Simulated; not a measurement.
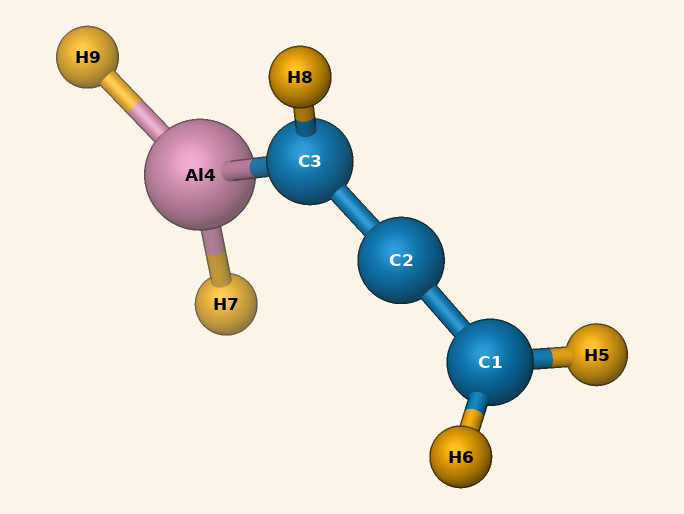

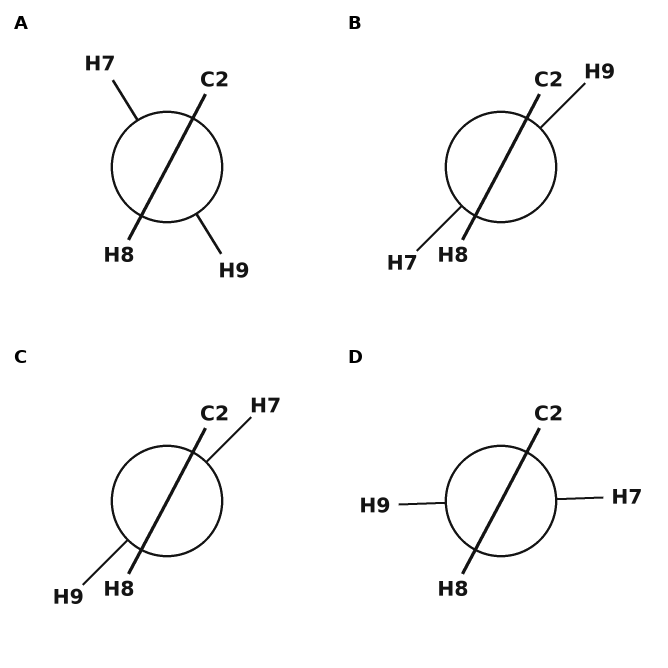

Atoms fade into the background with distance from the viewer. Bonds that would overlap in a projection are set slightly apart. The computed structure is the end point of a PBE0-D4/def2-TZVP optimisation. No frequency run is at hand to confirm it as a minimum.

**Which Newman projection shows the view along C3–Al4, with C3 in front?**

C. The torsion angle C2–C3–Al4–H7 is 0°, synperiplanar (eclipsed).

A run of the PBE0-D4/def2-TZVP calculation behind this (9 atoms in its input) needed 19 s on 2 threads of Intel Xeon Platinum 8488C. The host was shared with other jobs. The program was a development build.
